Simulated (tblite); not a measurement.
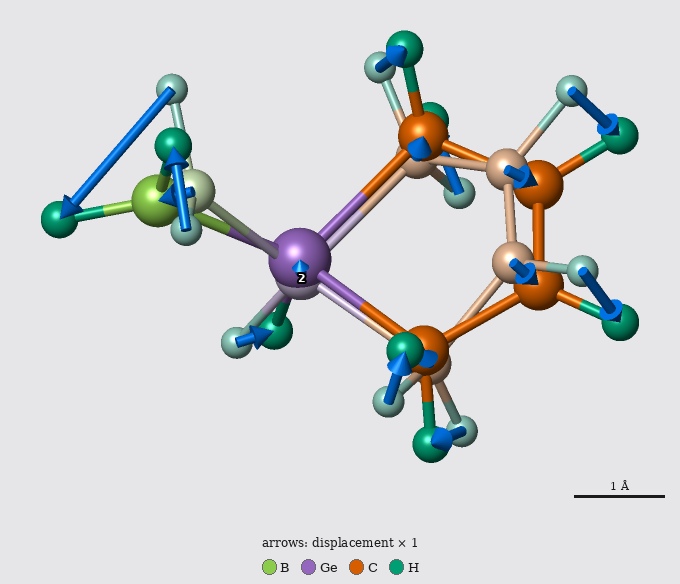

This is a relaxation of C4H9BGe. The starting structure is drawn faded, the final one solid; blue arrows show the displacements, at their true length. The two geometries are superimposed by the best rigid fit.

A ball-and-stick model, seen at a tilt.

Level of theory: GFN2-xTB geometry optimisation, gas phase (tblite). 

### What did the optimiser do to the structure, and how much energy did it gain?

Over 164 geometry steps the energy falls by 0.643 eV. An H atom moves most after the best rigid fit: 1.94 Å. Largest moves by element: H 1.94 Å, C 0.46 Å, B 0.45 Å, Ge 0.19 Å. Some distances before and after: C–H 1.148 → 1.082 Å, C–Ge 1.949 → 2.005 Å, C–C 1.272 → 1.320 Å, C–Ge 1.969 → 2.004 Å. Among the angles between lasting bonds that change: B–Ge–C 109.0° → 116.4°, C–Ge–H 114.0° → 106.9°, H–C–H 113.8° → 106.8°. Among other motions, torsion angles change about C–Ge by about 45°, C–Ge by about 40°, C–C by about 30°.

The GFN2-xTB geometry optimisation behind this (15 atoms in its input) took 0.97 s on one thread of Arm Neoverse V1, with a peak memory of 0.18 GiB. The host was shared with other jobs.
